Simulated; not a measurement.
# CoSi2: relaxing cell and atoms, part 4 of 4

The task, for CoSi2: 4 runs in a chain (relaxing cell and atoms).

DFT PBE, scalar-relativistic, plane waves, PAW. Earlier steps stand in the parts before.

## Step 5: Relaxing cell and atoms

It takes the final geometry of step 2: the cell is strained.

input.yaml reads:

```yaml
crystal:
  lattice:
    - [5.440028072, 0.0, 0.0]
    - [0.0, 5.440028072, 0.0]
    - [0.0, 0.0, 5.2953179656]
  atoms:
    - { symbol: Co, position: [0.0, 0.0, 0.0] }
    - { symbol: Co, position: [0.0, 0.5, 0.5] }
    - { symbol: Co, position: [0.5, 0.0, 0.5] }
    - { symbol: Co, position: [0.5, 0.5, 0.0] }
    - { symbol: Si, position: [0.25, 0.25, 0.25] }
    - { symbol: Si, position: [0.75, 0.75, 0.75] }
    - { symbol: Si, position: [0.25, 0.75, 0.75] }
    - { symbol: Si, position: [0.75, 0.25, 0.25] }
    - { symbol: Si, position: [0.75, 0.25, 0.75] }
    - { symbol: Si, position: [0.25, 0.75, 0.25] }
    - { symbol: Si, position: [0.75, 0.75, 0.25] }
    - { symbol: Si, position: [0.25, 0.25, 0.75] }
scf:
  occupations: { method: methfessel_paxton, width: 0.1 }
output:
  forces: true
  stress: true
  eigenvalues: true
  write_density: true
  write_potential: true
  elf: true
  volumetric_format: npy
kpoints:
  mp_grid: { grid: [10, 10, 10] }
hamiltonian:
  xc: pbe
relax:
  f_tol: 0.005
  adjacent_minimum: "off"
  cell: { stress_tol: 0.03, fix: [a, b, angles] }
```

The run is started by

```bash
$ dft run input.yaml --threads 4 --pin off --max-ram 10240MiB --backend cpu --events-out ev --progress --plain --runs-dir out
```

Output:

```text
Warning: RAYON_NUM_THREADS=4 ignored (pool sized by the plan → 4); use --threads N
Engine: dft, aarch64-unknown-linux-gnu
Pseudopotentials: kind: paw
Pseudopotential: Co, paw, valence charge 17, recommended cutoff 420 eV (normal), Co.paw
Pseudopotential: Si, paw, valence charge 4, recommended cutoff 420 eV (normal), Si.paw
Functional definition: PBE
  parameter kappa = 0.804
  parameter beta = 0.06672455060314922
  exchange = pbe_x(kappa = kappa, mu = beta*pi^2/3)
  correlation = pbe_c(beta = beta)
Crystal: 12 atoms, lattice volume = 156.709 Å³
Basis set: ecut = 420 eV, 3053 PW (Γ), exchange–correlation on 80×80×72 points (8 copies of the dense FFT grid, shifted against one another)
Bands: 62, of which v1, the nominal top of the filled ones, is band 50 counted from 1 (49 counted from 0)
Symmetry: 64 space group operations
Space group: I4/mmm (ITA 139), of the structure as read, at distance tolerance 5.4e-5 Å
k-points: 126 of 1000
Non-local potential: Co, projectors of the file, l = 0: 3, l = 1: 2, l = 2: 3, l = 3: 1
Non-local potential: Si, projectors of the file, l = 0: 2, l = 1: 2, l = 2: 2
PAW form: soft (Blöchl's): semilocal exchange-correlation on the pseudo side does not see the compensation charge
PAW one-centre angular grid: Co, 590 points (default); XC on 64 Gauss nodes
PAW one-centre angular grid: Si, 110 points (default); XC on 64 Gauss nodes
Initial density: superposition of atomic densities (neutral atoms: chi_scale 0, normalization atom), corrected by the library's trained network
Initial wavefunctions: pseudopotential atomic-orbital guess
Functional: x = pbe(κ = 0.804, μ = 0.2195149727645171), c = pbe(β = 0.06672455060314922)
SCF iter   1: F=—  HF=-25596.654642 eV  |F-HF|=—  |Δ(HF+E_count)|=         —  Δρ=4.71e-3  dr2=3.22e-2  ethr=1.77e-3  ⟨swp⟩=7.4  Hψ=32301  notcnv=0  defer=65
preconditioner: auto → Kerker (q_TF=auto, 2.531 Å⁻¹)  [metal: Δε(μ)=0.004 eV  Ē_g=6.887 eV  σ=0.100 eV  W_gap=0.04  n_scr=32 (ndim 8)  ℏωp=24.5 eV  f_vac=0.003  D(μ)=4.03/eV (n_scr^D=26)]
SCF iter   2: F=—  HF=-25596.655066 eV  |F-HF|=—  |Δ(HF+E_count)|=   4.23e-4  S|Δr|=    0.00e0  Δρ=3.42e-3  dr2=2.03e-2  ethr=3.22e-5  ⟨swp⟩=2.0  Hψ=12210  notcnv=0  defer=97
SCF iter   3: F=—  HF=-25596.655920 eV  |F-HF|=—  |Δ(HF+E_count)|=   8.54e-4  S|Δr|=    0.00e0  Δρ=4.02e-3  dr2=1.57e-2  ethr=2.03e-5  ⟨swp⟩=2.0  Hψ=10504  notcnv=0  defer=97
SCF iter   4: F=—  HF=-25596.654740 eV  |F-HF|=—  |Δ(HF+E_count)|=   1.18e-3  S|Δr|=    0.00e0  Δρ=1.70e-3  dr2=2.89e-3  ethr=1.57e-5  ⟨swp⟩=1.0  Hψ=7167  notcnv=0  defer=97
SCF iter   5: F=—  HF=-25596.654677 eV  |F-HF|=—  |Δ(HF+E_count)|=   6.35e-5  S|Δr|=    0.00e0  Δρ=5.32e-4  dr2=3.26e-4  ethr=2.89e-6  ⟨swp⟩=1.1  Hψ=7189  notcnv=0  defer=97
SCF iter   6: F=—  HF=-25596.654680 eV  |F-HF|=—  |Δ(HF+E_count)|=   3.01e-6  S|Δr|=    0.00e0  Δρ=7.65e-5  dr2=8.68e-6  ethr=3.26e-7  ⟨swp⟩=2.0  Hψ=9626  notcnv=0  defer=97
SCF iter   7: F=—  HF=-25596.654600 eV  |F-HF|=—  |Δ(HF+E_count)|=   7.99e-5  S|Δr|=    0.00e0  Δρ=1.62e-5  dr2=4.73e-7  ethr=8.68e-9  ⟨swp⟩=2.0  Hψ=11195  notcnv=0  defer=97
SCF iter   8: F=-25596.654600 eV  HF=-25596.654600 eV  |F-HF|=4.86e-8  |Δ(HF+E_count)|=   1.79e-7  S|Δr|=    0.00e0  Δρ=7.74e-6  dr2=6.42e-8  ethr=1.00e-10  ⟨swp⟩=14.8  Hψ=54343  notcnv=0
SCF 1 converged in 8 iterations: F = -25596.654600 eV  dr2 = 6.42e-8
relax step   1: F+E_penalty+E_count = -25596.65459985 eV  Δ(F+E_penalty+E_count) = +0.000e0 eV  max|allowed force component| = 1.048e-17 eV/Å  Δτ_max = 0.0000 Å  P = -3.006 GPa  Ω = 156.709 Å³  fix = [a, b, alpha, beta, gamma]  reactions: a -3.834, b -3.834 GPa  (8 SCF iters, dr2 threshold 1.00e-7 eV, accepted)
Crystal: 12 atoms, lattice volume = 156.244 Å³
Initial density: handed on by an earlier stage of this run
Initial wavefunctions: those handed on with the density
iter 1 solved again at ethr=8.81e-8 eV; its pass at ethr=3.10e-3 eV (dr2=8.81e-5 eV) is discarded
SCF iter   1: F=—  HF=-25596.657769 eV  |F-HF|=—  |Δ(HF+E_count)|=         —  Δρ=3.41e-4  dr2=1.08e-4  ethr=8.81e-8  ⟨swp⟩=3.0  Hψ=39869  notcnv=0
preconditioner: auto → Kerker (q_TF=auto, 2.533 Å⁻¹)  [metal: Δε(μ)=0.006 eV  Ē_g=6.912 eV  σ=0.100 eV  W_gap=0.05  n_scr=32 (ndim 8)  ℏωp=24.5 eV  f_vac=0.000  D(μ)=3.95/eV (n_scr^D=26)]
SCF iter   2: F=—  HF=-25596.657666 eV  |F-HF|=—  |Δ(HF+E_count)|=   1.03e-4  S|Δr|=    0.00e0  Δρ=1.79e-4  dr2=4.55e-5  ethr=8.81e-8  ⟨swp⟩=1.1  Hψ=7832  notcnv=0
SCF iter   3: F=—  HF=-25596.657661 eV  |F-HF|=—  |Δ(HF+E_count)|=   5.63e-6  S|Δr|=    0.00e0  Δρ=6.62e-5  dr2=1.05e-5  ethr=4.55e-8  ⟨swp⟩=1.0  Hψ=7812  notcnv=0
SCF iter   4: F=-25596.657660 eV  HF=-25596.657660 eV  |F-HF|=2.63e-7  |Δ(HF+E_count)|=   5.87e-7  S|Δr|=    0.00e0  Δρ=2.15e-5  dr2=9.19e-7  ethr=1.20e-9  ⟨swp⟩=7.8  Hψ=55579  notcnv=0
SCF 2 converged in 4 iterations: F = -25596.657660 eV  dr2 = 9.19e-7
relax step   2: F+E_penalty+E_count = -25596.65765991 eV  Δ(F+E_penalty+E_count) = -3.060e-3 eV  max|allowed force component| = 2.602e-17 eV/Å  Δτ_max = 0.0000 Å  P = -2.496 GPa  Ω = 156.244 Å³  energy of the carried Pulay correction = +1.985e-4 eV  fix = [a, b, alpha, beta, gamma]  reactions: a -3.435, b -3.435 GPa  (4 SCF iters, dr2 threshold 1.20e-6 eV, accepted)
Crystal: 12 atoms, lattice volume = 155.851 Å³
iter 1 solved again at ethr=6.91e-8 eV; its pass at ethr=3.10e-3 eV (dr2=6.91e-5 eV) is discarded
SCF iter   1: F=—  HF=-25596.658678 eV  |F-HF|=—  |Δ(HF+E_count)|=         —  Δρ=2.81e-4  dr2=8.00e-5  ethr=6.91e-8  ⟨swp⟩=3.0  Hψ=39318  notcnv=0
preconditioner: auto → Kerker (q_TF=auto, 2.534 Å⁻¹)  [metal: Δε(μ)=0.005 eV  Ē_g=6.929 eV  σ=0.100 eV  W_gap=0.04  n_scr=32 (ndim 8)  ℏωp=24.5 eV  f_vac=0.000  D(μ)=3.93/eV (n_scr^D=26)]
SCF iter   2: F=—  HF=-25596.658578 eV  |F-HF|=—  |Δ(HF+E_count)|=   1.00e-4  S|Δr|=    0.00e0  Δρ=1.54e-4  dr2=3.66e-5  ethr=6.91e-8  ⟨swp⟩=1.0  Hψ=7812  notcnv=0
SCF iter   3: F=—  HF=-25596.658574 eV  |F-HF|=—  |Δ(HF+E_count)|=   3.99e-6  S|Δr|=    0.00e0  Δρ=4.70e-5  dr2=5.67e-6  ethr=3.66e-8  ⟨swp⟩=1.0  Hψ=7812  notcnv=0
SCF iter   4: F=-25596.658574 eV  HF=-25596.658574 eV  |F-HF|=1.97e-7  |Δ(HF+E_count)|=   2.42e-7  S|Δr|=    0.00e0  Δρ=2.04e-5  dr2=7.59e-7  ethr=9.53e-10  ⟨swp⟩=8.0  Hψ=56053  notcnv=0
the search or the solves at the SCF's close seem to have found levels that the self-consistency loop had missed (the run counts 2). By its estimate they hold under 1e-12 electrons; where the run keeps them, the occupations were computed again with them
SCF 3 converged in 4 iterations: F = -25596.658574 eV  dr2 = 7.59e-7
relax step   3: F+E_penalty+E_count = -25596.65857373 eV  Δ(F+E_penalty+E_count) = -9.138e-4 eV  max|allowed force component| = 3.017e-17 eV/Å  Δτ_max = 0.0000 Å  P = -2.059 GPa  Ω = 155.851 Å³  energy of the carried Pulay correction = +3.665e-4 eV  fix = [a, b, alpha, beta, gamma]  reactions: a -3.094, b -3.094 GPa  (4 SCF iters, dr2 threshold 9.53e-7 eV, accepted)
Initial wavefunctions: pseudopotential atomic-orbital guess (no wavefunctions were taken with the density)
iter 1 solved again at ethr=4.55e-6 eV; its pass at ethr=3.10e-3 eV (dr2=4.55e-3 eV) is discarded
SCF iter   1: F=—  HF=-25596.658321 eV  |F-HF|=—  |Δ(HF+E_count)|=         —  Δρ=3.46e-5  dr2=9.86e-7  ethr=4.55e-6  ⟨swp⟩=2.9  Hψ=48974  notcnv=0
eigensolver tolerance schedule: the retry pair's looser diagonalisation over-reported the residual by 4608.62 of it (diagonalisation noise at an unbounded share of the residual, at the tolerance the schedule requests for it); recorded, not acted on — ethr = c·dr2/N_el stays at c = 1.0e-1
preconditioner: auto → Kerker (q_TF=auto, 2.534 Å⁻¹)  [metal: Δε(μ)=0.005 eV  Ē_g=6.929 eV  σ=0.100 eV  W_gap=0.04  n_scr=32 (ndim 8)  ℏωp=24.5 eV  f_vac=0.000  D(μ)=3.92/eV (n_scr^D=26)]
SCF iter   2: F=—  HF=-25596.658233 eV  |F-HF|=—  |Δ(HF+E_count)|=   8.88e-5  S|Δr|=    0.00e0  Δρ=1.49e-5  dr2=3.29e-7  ethr=9.86e-10  ⟨swp⟩=2.8  Hψ=15514  notcnv=0
SCF iter   3: F=—  HF=-25596.658233 eV  |F-HF|=—  |Δ(HF+E_count)|=   1.46e-7  S|Δr|=    0.00e0  Δρ=5.54e-6  dr2=7.33e-8  ethr=3.29e-10  ⟨swp⟩=2.0  Hψ=9577  notcnv=0
SCF iter   4: F=—  HF=-25596.658233 eV  |F-HF|=—  |Δ(HF+E_count)|=   4.55e-8  S|Δr|=    0.00e0  Δρ=2.95e-6  dr2=9.15e-9  ethr=7.33e-11  ⟨swp⟩=2.0  Hψ=11571  notcnv=0
SCF iter   5: F=—  HF=-25596.658233 eV  |F-HF|=—  |Δ(HF+E_count)|=   1.78e-9  S|Δr|=    0.00e0  Δρ=8.11e-7  dr2=9.97e-10  ethr=9.15e-12  ⟨swp⟩=2.0  Hψ=11956  notcnv=0
SCF iter   6: F=—  HF=-25596.658233 eV  |F-HF|=—  |Δ(HF+E_count)|=  4.73e-11  S|Δr|=    0.00e0  Δρ=4.46e-7  dr2=2.83e-10  ethr=1.00e-12  ⟨swp⟩=1.0  Hψ=7809  notcnv=0
SCF iter   7: F=-25596.658233 eV  HF=-25596.658233 eV  |F-HF|=1.82e-11  |Δ(HF+E_count)|=  3.27e-11  S|Δr|=    0.00e0  Δρ=2.05e-8  dr2=2.86e-13  ethr=1.00e-12  ⟨swp⟩=7.1  Hψ=37389  notcnv=0
the search or the solves at the SCF's close seem to have found levels that the self-consistency loop had missed (the run counts 1). By its estimate they hold under 1e-12 electrons; where the run keeps them, the occupations were computed again with them
SCF 4 converged in 7 iterations: F = -25596.658233 eV  dr2 = 2.86e-13
relax step   4: F+E_penalty+E_count = -25596.65823276 eV  Δ(F+E_penalty+E_count) = +3.410e-4 eV  max|allowed force component| = 2.388e-17 eV/Å  Δτ_max = 0.0000 Å  P = -2.063 GPa  Ω = 155.851 Å³  fix = [a, b, alpha, beta, gamma]  reactions: a -3.097, b -3.097 GPa  stress off target by 4.31e-3 GPa on what of the cell is left free  SCF on the basis re-selected at this cell (its energy is not comparable with the rows above)  (7 SCF iters)
basis re-selected at this cell: Δ(F+E_penalty+E_count) = +3.410e-4 eV, ΔP = -0.004 GPa vs the last step (what re-selecting the basis moved, of the pressure what is left beyond the Pulay correction that the steps carried, after the strain that the cell walked since its last selection, with what the two solves' SCF thresholds leave and, on support functions, any second-order correction that the steps lacked; it is no measure of the basis error at this ecutwfc). This SCF's stress stands 4.31e-3 GPa from its target on what of the cell is left free (relax.cell.stress_tol is 3.00e-2 GPa) and its largest allowed force component is 2.39e-17 eV/Å (relax.f_tol is 5.00e-3 eV/Å): within both
SCF converged after 7 iterations
Stability not checked: this state was not tested for a lower state beside it, because cold or Methfessel-Paxton smearing, or corrected tetrahedra, fill the levels in a way that the test cannot read (fill_not_monotonic; see scf.lower_state_search)
Free energy (F): -25596.658233 eV
Harris-Foulkes:  -25596.658233 eV  (|F-HF|=1.82e-11)
Internal energy: -25596.659068 eV  (E = F + TS)
E sigma→0 (E₀):  -25596.658442 eV
Entropy (-TS):   0.000836 eV (0.070 meV/atom)
Fermi energy:    12.643325 eV
--- Per-component energies (eV) ---
  E_band       = -1155.770176
  E_kinetic    = 2185.316648
  E_local      = -16447.402015  (includes V_loc(G=0)·N_el)
  E_nonlocal   = 2004.428873
  E_hartree    = 7151.620700
  E_xc         = -1094.616880
  E_vxc        = -1218.643368  (∫ρ·V_xc dr)
  E_paw        = -10165.085422  (= ΣΔE_a)
  E_vpaw       = -1982.712169  (= ΣTr[D̂ρ^β])
  E_aug_tail   = 0.000490  (compensation charges beyond the density's cutoff)
  E_ewald      = -9230.921461
  E_smearing   = 0.000836  (= −TS)
  E_closure    = -0.000000  (closes the sum)
  Σ components = -25596.658233   (vs F -25596.658233, Δ=0.00e0)
--- Forces (eV/Å), atoms counted from 1 ---
  atom   1  Co     0.00000000    -0.00000000     0.00000000
  atom   2  Co     0.00000000    -0.00000000    -0.00000000
  atom   3  Co     0.00000000     0.00000000    -0.00000000
  atom   4  Co     0.00000000     0.00000000    -0.00000000
  atom   5  Si    -0.00000000     0.00000000     0.00000000
  atom   6  Si     0.00000000    -0.00000000     0.00000000
  atom   7  Si    -0.00000000     0.00000000     0.00000000
  atom   8  Si     0.00000000    -0.00000000     0.00000000
  atom   9  Si    -0.00000000     0.00000000     0.00000000
  atom  10  Si     0.00000000    -0.00000000    -0.00000000
  atom  11  Si    -0.00000000     0.00000000     0.00000000
  atom  12  Si     0.00000000    -0.00000000     0.00000000
  max |Σ_I F_I| component: 1.39e-17 eV/Å
--- Stress (GPa, compression-positive) ---
       -3.096630      -0.000000       0.000000
       -0.000000      -3.096630      -0.000000
        0.000000      -0.000000       0.004314
  P = ⅓ Tr σ = -2.0630 GPa (-20.630 kbar)
--- Band table (eV; the first three rows and the last of 126) ---
  k-point 0: bands = ["-82.0771", "-82.0771", "-82.0771", "-82.0771", "-45.4045", "-45.4045", "-45.4032", "-45.4032", "-45.4029", "-45.4029", "-45.4023", "-45.4023", "-45.3678", "-45.3664", "-45.3664", "-45.3655", "-0.3798", "3.4814", "3.4814", "3.9695", "5.5264", "5.5264", "5.5450", "5.9811", "6.3915", "6.3915", "8.5302", "8.6908", "8.6908", "8.9002", "8.9002", "8.9022", "8.9022", "9.2795", "9.2795", "10.6417", "10.6417", "10.7257", "10.7318", "10.7318", "10.7704", "10.7704", "10.8169", "10.8169", "10.8531", "10.8695", "11.3392", "11.3804", "11.3804", "13.2795", "14.0564", "14.2713", "14.2713", "15.4732", "15.6370", "15.6370", "15.7514", "15.9521", "15.9521", "16.1750", "16.1750", "16.3055"]
  k-point 1: bands = ["-82.0771", "-82.0771", "-82.0770", "-82.0770", "-45.4044", "-45.4044", "-45.4032", "-45.4032", "-45.4030", "-45.4030", "-45.4023", "-45.4023", "-45.3678", "-45.3664", "-45.3664", "-45.3656", "-0.3271", "3.5233", "3.5233", "3.5515", "5.5765", "5.5765", "6.0231", "6.0251", "6.2252", "6.2252", "8.4239", "8.6890", "8.6890", "8.8819", "8.8819", "9.0036", "9.0036", "9.0674", "9.0674", "10.6421", "10.6421", "10.7398", "10.8090", "10.8090", "10.8284", "10.8445", "10.8445", "10.9030", "10.9030", "10.9096", "11.3232", "11.4277", "11.4277", "13.3500", "14.0512", "14.3429", "14.3429", "15.1573", "15.1573", "15.4833", "15.7829", "15.7829", "15.8718", "16.1293", "17.0371", "17.0371"]
  k-point 2: bands = ["-82.0771", "-82.0771", "-82.0770", "-82.0770", "-45.4043", "-45.4043", "-45.4031", "-45.4031", "-45.4031", "-45.4031", "-45.4024", "-45.4024", "-45.3676", "-45.3664", "-45.3664", "-45.3657", "-0.1695", "2.8313", "3.6483", "3.6483", "5.7260", "5.7260", "5.8342", "5.8342", "6.1482", "6.9219", "8.1429", "8.4452", "8.4452", "8.6852", "8.6852", "8.8365", "8.8365", "9.4443", "9.4443", "10.6430", "10.6430", "10.7001", "10.7810", "10.7823", "10.7823", "11.0565", "11.0565", "11.0849", "11.1021", "11.1021", "11.2770", "11.6084", "11.6084", "13.5120", "14.0349", "14.3366", "14.3366", "14.5689", "14.5689", "15.5168", "15.5820", "16.2245", "16.2245", "16.2435", "17.3627", "17.9263"]
  k-point 125: bands = ["-82.0771", "-82.0771", "-82.0771", "-82.0771", "-45.4038", "-45.4038", "-45.4038", "-45.4038", "-45.4027", "-45.4027", "-45.4027", "-45.4027", "-45.3665", "-45.3665", "-45.3665", "-45.3665", "2.9020", "2.9020", "2.9020", "2.9020", "3.4595", "3.4595", "3.4595", "3.4595", "9.0907", "9.0907", "9.0907", "9.0907", "9.1695", "9.1695", "9.1695", "9.1695", "10.5059", "10.5059", "10.5059", "10.5059", "11.0730", "11.0730", "11.0730", "11.0730", "11.0859", "11.0859", "11.0859", "11.0859", "12.0596", "12.0596", "12.0596", "12.0596", "12.2702", "12.2702", "12.2702", "12.2702", "15.3248", "15.3248", "15.3248", "15.3248", "16.0033", "16.0033", "16.0033", "16.0033", "16.0150", "16.0150"]
--- Relaxed structure (3 steps of the walk, 3 accepted, 1 SCFs on fresh bases) ---
  F+E_penalty+E_count = -25596.65823276 eV   max|allowed force component| = 2.388e-17 eV/Å   (the final SCF, on the basis selected at the relaxed cell)
  cell:  # Å, volume = 155.8507 Å³
    - [5.440028072, 1.9318619652134674e-128, -5.672127496816712e-128]
    - [1.9318619652134674e-128, 5.440028072, 5.138300910092894e-129]
    - [-5.521243317045018e-128, 5.001617043470604e-129, 5.266310395702368]
  atoms:
    - { symbol: Co, position: [4.3158859089843e-36, 4.632806770124669e-36, 2.9539135509060144e-36] }
    - { symbol: Co, position: [-1.4924091460973748e-36, 0.5, 0.5000000000000001] }
    - { symbol: Co, position: [0.5, 1.4520737637704183e-36, 0.5000000000000001] }
    - { symbol: Co, position: [0.5, 0.5, 3.024949548122191e-36] }
    - { symbol: Si, position: [0.25, 0.25, 0.25000000000000006] }
    - { symbol: Si, position: [0.75, 0.75, 0.7500000000000001] }
    - { symbol: Si, position: [0.25, 0.75, 0.7500000000000001] }
    - { symbol: Si, position: [0.75, 0.25, 0.25000000000000006] }
    - { symbol: Si, position: [0.75, 0.25, 0.7500000000000001] }
    - { symbol: Si, position: [0.25, 0.75, 0.25000000000000006] }
    - { symbol: Si, position: [0.75, 0.75, 0.25000000000000006] }
    - { symbol: Si, position: [0.25, 0.25, 0.7500000000000001] }
```

Wall time 77 s (4 threads of Arm Neoverse V2, shared host); peak memory 1.2 GiB.

The steps of the relaxation:

```csv
step,E - E(step 1) (eV/cell),largest force component (eV/Å),pressure (GPa),volume (Å³)
1,0.0000,0.0000,-3.01,156.71
2,-0.0031,0.0000,-2.50,156.24
3,-0.0040,0.0000,-2.06,155.85
4,-0.0036,0.0000,-2.06,155.85
```

Step 1 is the start. Step 4 repeats the geometry before it on a plane-wave basis chosen anew for that cell, so its energy need not be comparable with the rows above.

|  | before | after | change |
| --- | --- | --- | --- |
| a (Å) | 5.440 | 5.440 | 0.0 % |
| b (Å) | 5.440 | 5.440 | 0.0 % |
| c (Å) | 5.295 | 5.266 | -0.5 % |
| volume (Å³/atom) | 13.06 | 12.99 | -0.5 % |
| shortest distance (Å) | 2.335 | 2.331 | -0.2 % |
| space group (0.01 Å) | I4/mmm | I4/mmm | same |

Forces and stress were held to the start's 64 operations: a distortion of lower symmetry was not tested.

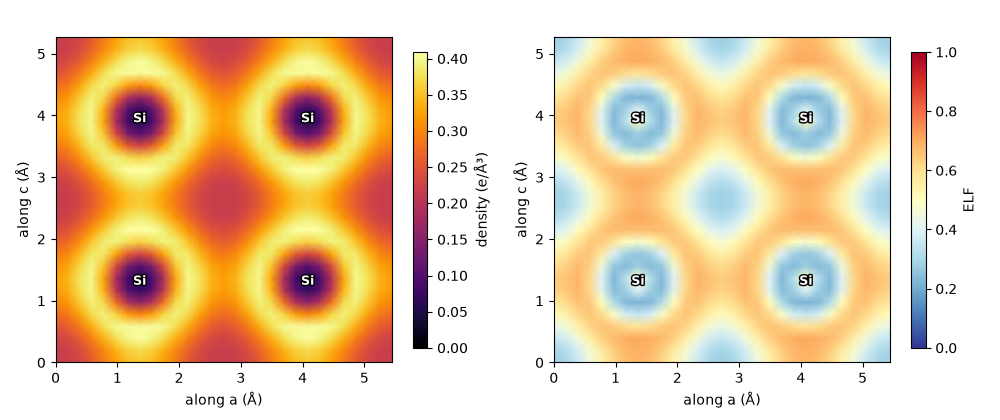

Density (left) and ELF (right) in a lattice plane of the grid's cell (edges 5.44 and 5.27 Å, at 0.250 of the third edge), which holds Si. Only atoms in the plane are labelled. Both are smooth fields of the valence electrons: close to the nuclei they are not physical.

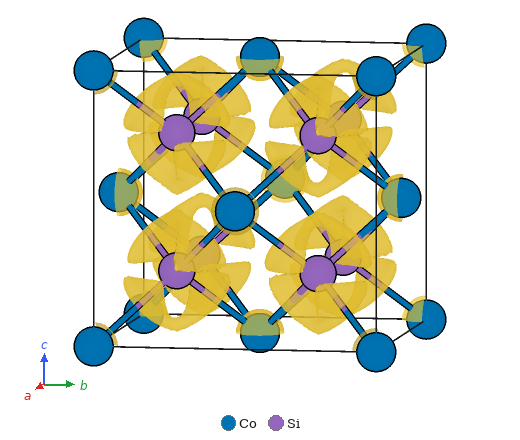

Surface of ELF = 0.69, drawn in one cell.

Outside the cores ELF peaks at 0.75 on the Si–Co line, 0.9 Å from Si.

## Step 6: Results

What follows sums up all 4 parts.

| step | volume (Å³/atom) | pressure (GPa) | energy above the lowest (meV/atom) | gap on the mesh (eV) | time |
| --- | --- | --- | --- | --- | --- |
| 2 | 12.83 | 0.0 | 0.0 | 0.00 | 37 s |
| 3 | 12.88 | -0.7 | 0.4 | 0.00 | 78 s |
| 4 | 12.93 | -1.4 | 1.6 | 0.00 | 75 s |
| 5 | 12.99 | -2.1 | 3.7 | 0.00 | 77 s |

| quantity | value |
| --- | --- |
| relaxed cell, step 2 | a = 5.360 Å, b = 5.360 Å, c = 5.360 Å, α = 90.00°, β = 90.00°, γ = 90.00° |

What this shows: Spin polarisation is off in the runs that give these values; a magnetic solution could lie lower.
